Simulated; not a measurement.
Geometry relaxation of CH$_{3}$Cl$_{2}$Si

System: CH$_{3}$Cl$_{2}$Si, multiplicity 2.
Method: B3LYP/def2-SVP, UKS.

Figures and captions count atoms from 1; the log counts them from 0 in places.

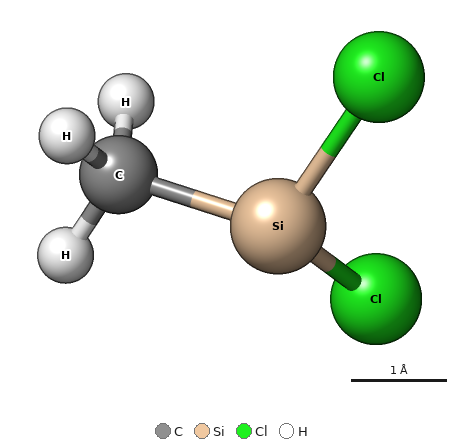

*The structure as given in the input (ball-and-stick view, seen at a tilt).*

Bond lengths as drawn: Cl–Si 2.04 Å, C–H 1.09 Å and C–Si 1.84 Å.

Summary

- outcome: converged
- total energy: −1249.504113 hartree
- basis functions: 83
- largest force: 0.009 eV/Å
- ⟨S²⟩: 0.751
- SCF solution under orbital rotations: stable
- dipole moment: 2.07 D
- hardware: 1 thread of Arm Neoverse V2, 24 GiB of memory available, shared host
- wall time: 24 s
- peak memory: 0.23 GiB

Input
```yaml
crystal:
  periodic: [false, false, false]
  atoms:
    - {symbol: C, position_ang: [-0.728900, -0.279600, 0.686100]}
    - {symbol: Si, position_ang: [0.568900, 0.197900, -0.528700]}
    - {symbol: Cl, position_ang: [0.065900, -0.429500, -2.402200]}
    - {symbol: Cl, position_ang: [0.801200, 2.223000, -0.573800]}
    - {symbol: H, position_ang: [-0.844500, -1.365200, 0.700800]}
    - {symbol: H, position_ang: [-0.448300, 0.061100, 1.684800]}
    - {symbol: H, position_ang: [-1.682600, 0.175200, 0.410800]}
basis:
  gaussian:
    orbitals: def2-SVP
magnetization:
  spin_polarized: true
  initial_magnetization: 1
hamiltonian:
  xc: {name: B3LYP}
relax: {}
```

Run as:
```bash
dft run run.yaml --threads 1 --pin off --max-ram 3480MiB --events-out events.jsonl --progress --plain --runs-dir runs
```

The program's output
```
The last accepted step is kept in runs//last_step.txt (removed where the run ends without a failure and the disk answers)
Functional definition: B3LYP
  name "B3LYP"
  parameter a0 = 0.2
  parameter ax = 0.72
  parameter ac = 0.81
  exchange = (1 - a0 - ax)*slater_x + ax*b88_x + a0*exact_x
  correlation = (1 - ac)*vwn_rpa_c + ac*lyp_c
843 factors; integrals over basis functions are off by at most 3.8e-4 eV
mean field evaluation 1: about -33995.4763 eV, gradient 3.2e1 eV
mean field evaluation 2: about -33992.2176 eV, gradient 3.8e1 eV
mean field evaluation 4: about -34000.6441 eV, gradient 1.5e0 eV
mean field evaluation 8: about -34000.6615 eV, gradient 1.1e-2 eV
mean field -34000.66154260 eV, -1249.5012652145 hartree, gradient 6.2e-5 eV, S^2 0.751247; 0 other end points of the search recorded, 0 dependent functions left out
the calculation of the forces begins
reference -34000.66176588 eV, -1249.5012734198 hartree; 29, 28 occupied and 54, 55 virtual orbitals, 843 factors
relax step   1: F+E_penalty+E_count = -34000.66154260 eV  Δ(F+E_penalty+E_count) = +0.000e0 eV  max|allowed force component| = 9.878e-1 eV/Å  Δτ_max = 0.0000 Å  (26 SCF iters, accepted)
these checks for a lower state are left out or cut short: starts, cluster_reference, orbital_swaps, neighbouring_geometries, increment
843 factors; integrals over basis functions are off by at most 4.0e-4 eV
mean field evaluation 16: about -34000.6863 eV, gradient 3.1e0 eV
mean field -34000.73300362 eV, -1249.5038913586 hartree, gradient 8.8e-5 eV, S^2 0.751398; 0 other end points of the search recorded, 0 dependent functions left out
the calculation of the forces begins
reference -34000.73322819 eV, -1249.5038996114 hartree; 29, 28 occupied and 54, 55 virtual orbitals, 843 factors
relax step   2: F+E_penalty+E_count = -34000.73300362 eV  Δ(F+E_penalty+E_count) = -7.146e-2 eV  max|allowed force component| = 3.057e-1 eV/Å  Δτ_max = 0.0627 Å  (27 SCF iters, accepted)
these checks for a lower state are left out or cut short: starts, cluster_reference, orbital_swaps, neighbouring_geometries, increment
843 factors; integrals over basis functions are off by at most 4.1e-4 eV
mean field -34000.73817638 eV, -1249.5040814540 hartree, gradient 3.9e-5 eV, S^2 0.751417; 0 other end points of the search recorded, 0 dependent functions left out
the calculation of the forces begins
reference -34000.73840120 eV, -1249.5040897160 hartree; 29, 28 occupied and 54, 55 virtual orbitals, 843 factors
relax step   3: F+E_penalty+E_count = -34000.73817638 eV  Δ(F+E_penalty+E_count) = -5.173e-3 eV  max|allowed force component| = 1.142e-1 eV/Å  Δτ_max = 0.0171 Å  (29 SCF iters, accepted)
these checks for a lower state are left out or cut short: starts, cluster_reference, orbital_swaps, neighbouring_geometries, increment
843 factors; integrals over basis functions are off by at most 4.0e-4 eV
mean field -34000.73777768 eV, -1249.5040668019 hartree, gradient 3.8e-5 eV, S^2 0.751436; 0 other end points of the search recorded, 0 dependent functions left out
the calculation of the forces begins
reference -34000.73800250 eV, -1249.5040750638 hartree; 29, 28 occupied and 54, 55 virtual orbitals, 843 factors
relax step   4: F+E_penalty+E_count = -34000.73777768 eV  Δ(F+E_penalty+E_count) = +3.987e-4 eV  max|allowed force component| = 1.776e-1 eV/Å  Δτ_max = 0.0133 Å  (28 SCF iters, rejected (line search))
these checks for a lower state are left out or cut short: starts, cluster_reference, orbital_swaps, neighbouring_geometries, increment
843 factors; integrals over basis functions are off by at most 4.1e-4 eV
mean field evaluation 32: about -34000.7383 eV, gradient 2.9e-1 eV
mean field -34000.73882296 eV, -1249.5041052151 hartree, gradient 1.2e-5 eV, S^2 0.751424; 0 other end points of the search recorded, 0 dependent functions left out
the calculation of the forces begins
reference -34000.73904780 eV, -1249.5041134780 hartree; 29, 28 occupied and 54, 55 virtual orbitals, 843 factors
relax step   5: F+E_penalty+E_count = -34000.73882296 eV  Δ(F+E_penalty+E_count) = -6.466e-4 eV  max|allowed force component| = 8.406e-3 eV/Å  Δτ_max = 0.0065 Å  (27 SCF iters, accepted)
```

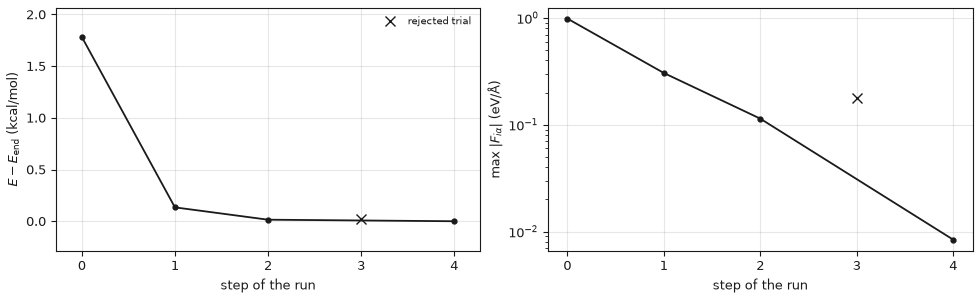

*Progress of the relaxation, step by step (the first geometry is step 0 here and step 1 in the log).*

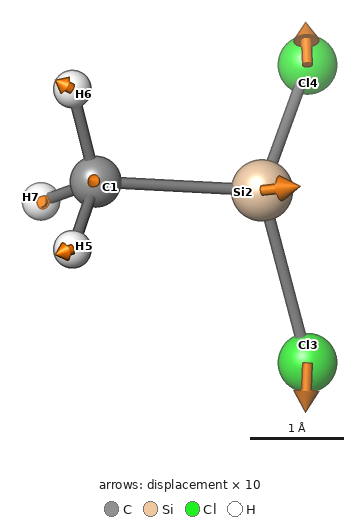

*The starting structure with the displacements as orange arrows, magnified 10 times (ball-and-stick view, seen at a tilt). The two geometries are laid on each other by the best rigid fit.*

Over 4 geometry steps the energy falls by 1.78 kcal/mol. Largest force component: 0.99 eV/Å at the start, 0.0084 eV/Å at the end. The line search rejected the trial step at point 3 (counted from 0) and went back. The largest moves after the best rigid fit, 0.055 Å, are those of Cl3 and Cl4. By element the largest moves are Cl 0.055 Å, Si 0.047 Å, H 0.023 Å, C 0.011 Å. Among the contacts that change: Si2–Cl3 2.039 → 2.091 Å, C1–Si2 1.841 → 1.886 Å, C1–H5 1.092 → 1.101 Å. (Atoms are counted from 1 in the order of the input.)

```
843 factors; integrals over basis functions are off by at most 4.1e-4 eV
mean field -34000.73882296 eV, -1249.5041052151 hartree, gradient 1.2e-5 eV, S^2 0.751424; 1 other end points of the search recorded, 0 dependent functions left out
the calculation of the forces begins
reference -34000.73904780 eV, -1249.5041134780 hartree; 29, 28 occupied and 54, 55 virtual orbitals, 843 factors
Total energy: -34000.73904780 eV, -1249.5041134780 hartree
Atom 0 at    -0.729345    -0.285990     0.695516 Å, force     0.002763     0.001700    -0.003570 eV/Å
Atom 1 at     0.614228     0.192110    -0.538504 Å, force     0.008406    -0.003444     0.001578 eV/Å
Atom 2 at     0.044048    -0.461794    -2.440770 Å, force    -0.003198     0.003304     0.003697 eV/Å
Atom 3 at     0.802855     2.274288    -0.554554 Å, force    -0.004948    -0.003089    -0.000695 eV/Å
Atom 4 at    -0.858518    -1.379121     0.711724 Å, force    -0.001053     0.001253     0.000462 eV/Å
Atom 5 at    -0.458865     0.060739     1.704726 Å, force    -0.001529    -0.000361    -0.000692 eV/Å
Atom 6 at    -1.682704     0.182668     0.399663 Å, force    -0.000440     0.000638    -0.000781 eV/Å
Dipole moment:    -0.122190    -0.210553     0.354583 e Å
```

Trajectory as extended XYZ (Å, eV, eV/Å), 5 frames, from step=1 to step=5
```
7
Properties=species:S:1:pos:R:3:forces:R:3 step=1 energy=-34000.66154
C    -0.7289   -0.2796    0.6861   -0.2733  -0.0902   0.2424
Si    0.5689    0.1979   -0.5287    0.8887  -0.4647   0.3196
Cl    0.0659   -0.4295   -2.4022   -0.3054  -0.3542  -0.8760
Cl    0.8012    2.2230   -0.5738    0.0670   0.9878   0.0502
H    -0.8445   -1.3652    0.7008   -0.0600  -0.3087   0.0234
H    -0.4483    0.0611    1.6848    0.0500   0.0892   0.2964
H    -1.6826    0.1752    0.4108   -0.3671   0.1408  -0.0560
7
Properties=species:S:1:pos:R:3:forces:R:3 step=2 energy=-34000.73300
C    -0.7267   -0.2792    0.6846   -0.1881  -0.1119   0.2386
Si    0.6042    0.1899   -0.5312    0.2452   0.1422  -0.3057
Cl    0.0408   -0.4755   -2.4367    0.0223   0.0477   0.0635
Cl    0.8037    2.2758   -0.5401   -0.0125  -0.0777  -0.0232
H    -0.8509   -1.3706    0.7041   -0.0197  -0.0874  -0.0026
H    -0.4531    0.0621    1.6923    0.0140   0.0345   0.0812
H    -1.6863    0.1803    0.4047   -0.0611   0.0526  -0.0517
7
Properties=species:S:1:pos:R:3:forces:R:3 step=3 energy=-34000.73818
C    -0.7288   -0.2843    0.6928   -0.0826  -0.0447   0.0983
Si    0.6116    0.1905   -0.5351    0.0722   0.0585  -0.1142
Cl    0.0464   -0.4603   -2.4421    0.0044   0.0047   0.0372
Cl    0.8048    2.2742   -0.5570   -0.0069  -0.0358   0.0092
H    -0.8575   -1.3775    0.7117    0.0034  -0.0042  -0.0081
H    -0.4585    0.0599    1.7030    0.0065   0.0072  -0.0003
H    -1.6863    0.1804    0.4045    0.0029   0.0144  -0.0221
7
Properties=species:S:1:pos:R:3:forces:R:3 step=4 energy=-34000.73778 accepted=F
C    -0.7317   -0.2870    0.6980    0.1160   0.0899  -0.1776
Si    0.6179    0.1894   -0.5360   -0.0616  -0.0010   0.0263
Cl    0.0395   -0.4629   -2.4361    0.0077  -0.0025  -0.0103
Cl    0.7980    2.2720   -0.5506    0.0103   0.0072  -0.0037
H    -0.8560   -1.3773    0.7075   -0.0399  -0.1038   0.0370
H    -0.4563    0.0632    1.7008   -0.0079   0.0114   0.1166
H    -1.6797    0.1855    0.3942   -0.0247  -0.0012   0.0117
7
Properties=species:S:1:pos:R:3:forces:R:3 step=5 energy=-34000.73882
C    -0.7293   -0.2860    0.6955    0.0028   0.0017  -0.0036
Si    0.6142    0.1921   -0.5385    0.0084  -0.0034   0.0016
Cl    0.0440   -0.4618   -2.4408   -0.0032   0.0033   0.0037
Cl    0.8029    2.2743   -0.5546   -0.0049  -0.0031  -0.0007
H    -0.8585   -1.3791    0.7117   -0.0011   0.0013   0.0005
H    -0.4589    0.0607    1.7047   -0.0015  -0.0004  -0.0007
H    -1.6827    0.1827    0.3997   -0.0004   0.0006  -0.0008
```

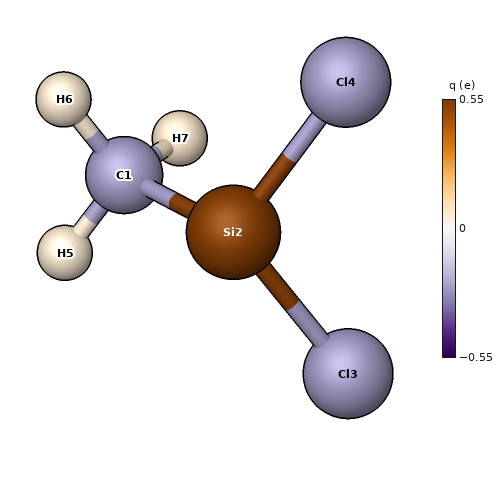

*Mulliken charges, as the colour of each atom (ball-and-stick view, seen at a tilt; atoms are numbered from 1 in the order of the input).*

By element: C −0.24, Si +0.53, Cl −0.24 and H +0.06 to +0.07 e.
